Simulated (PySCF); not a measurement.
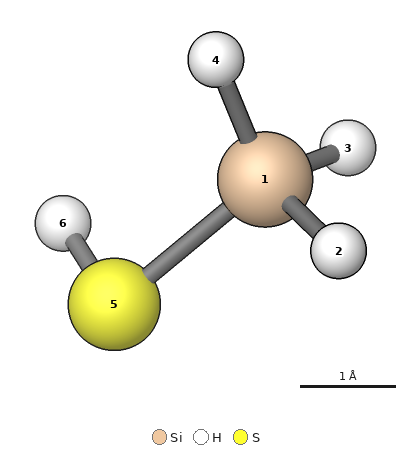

**Figure 1.** The structure as given in the input (ball-and-stick view, seen at a tilt; atoms are numbered from 1 in the order of the input).

Frequency calculation of SiH₄S

The run: frequency calculation of SiH₄S. Method and program: RKS PBE0-D4/def2-TZVP, density fitting (PySCF 2.14.0).

The geometry comes from this level: PBE0-D4/def2-TZVP.

Input
```python
import json, numpy as np
from pyscf import gto, scf, dft, mp, cc
EV, BOHR = 27.211386245988, 0.529177210903
mol = gto.M(atom="""
Si -1.392693 -0.773101 0.855110
H -1.456386 -1.225643 -0.555029
H -2.721992 -0.929960 1.498076
H -1.000598 0.658074 0.910639
S 0.076479 -2.027646 1.769112
H -0.033656 -1.461013 2.982668
""", basis="def2-tzvp", charge=0, spin=0, max_memory=8670, verbose=0)
def mean_field(mol, dm=None):
    mf = dft.RKS(mol, xc="pbe0").density_fit()
    mf.conv_tol = 1e-9; mf.grids.level = 4
    mf.kernel(dm0=dm)
    if not mf.converged: mf = mf.newton().run(mf.mo_coeff, mf.mo_occ)
    assert mf.converged
    return mf
def d4(mol):
    from pyscf.dispersion.dftd4 import DFTD4Dispersion
    real = gto.M(atom=[(mol.atom_pure_symbol(i), mol.atom_coord(i)) for i in range(6)], unit='B', charge=mol.charge, spin=None, basis='def2-svp', verbose=0)
    r = DFTD4Dispersion(real, xc="pbe0", atm=True).get_dispersion(grad=True); return r["energy"], r["gradient"]
def energy_and_gradient(mol, dm=None):
    mf = mean_field(mol, dm); e, g = d4(mol)
    return mf, (mf.e_tot + e) * EV, (mf.nuc_grad_method().kernel()[:6] + g) * EV / BOHR
out = {}
from pyscf.hessian import thermo
mf = mean_field(mol); n = mol.natm; h = mf.Hessian().kernel(); x0 = mol.atom_coords()
for i in range(n):
    for a in range(3):
        g = []
        for s in (1, -1):
            x = x0.copy(); x[i, a] += s * 0.005; g.append(d4(mol.set_geom_(x, unit='B', inplace=False))[1])
        h[i, :, a, :] += (g[0] - g[1]) / 0.01
for i in range(n): h[i, i] -= h[i].sum(0)  # translational sum rule: the analytic Hessian lacks the grid's response
w = thermo.harmonic_analysis(mol, h, imaginary_freq=False)['freq_wavenumber']; r = w[w > 0] * 1.239842e-4; T = [298.15, 498.15, 698.15, 898.15]
print("Vibrations: " + " ".join(f"{a:.2f}" for a in w) + f" cm⁻¹, zero-point energy {r.sum() / 2:.6f} eV")
A = [r.sum() / 2 + 8.617333e-5 * t * np.log(1 - np.exp(-r / 8.617333e-5 / t)).sum() for t in T]
out.update(energy=(mf.e_tot + d4(mol)[0]) * EV, converged=True, hessian=(h.transpose(0, 2, 1, 3).reshape(3 * n, -1) * EV / BOHR**2).round(5).tolist(), temperatures=T, free_energy=A)
out['s2'] = mf.spin_square()[0]; out['nelec'] = mol.nelec
print(f"Total energy {out['energy']:.6f} eV, <S^2> {out['s2']:.4f}")
json.dump(out, open("out.json", "w"), default=float)
```

Run on 4 threads of Arm Neoverse V2, 23 GiB of memory available, shared host.

Launch command:
```bash
OMP_NUM_THREADS=4 python run.py
```

Output
```
Vibrations: 190.92 514.84 536.10 624.76 813.26 923.98 930.90 959.48 2226.96 2231.24 2252.07 2708.63 cm⁻¹, zero-point energy 0.924497 eV
Total energy -18772.167622 eV, <S^2> 0.0000
```

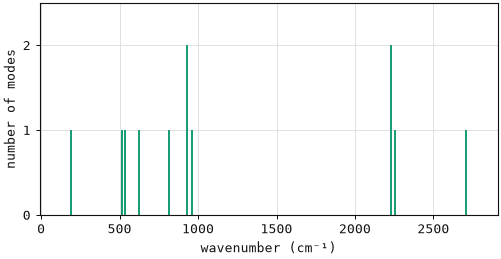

**Figure 2.** Harmonic vibrational wavenumbers from the force constants; neighbouring modes closer than 11 cm⁻¹ are counted in one stick. 12 modes from 191 to 2709 cm⁻¹, none imaginary.

Key numbers

```json
{"quantity": "outcome", "value": "converged"}
{"quantity": "total energy", "value": "−18772.1676 eV"}
{"quantity": "wall time", "value": "38 s (CPU time 2.2 min)"}
{"quantity": "peak memory", "value": "1.3 GiB"}
```
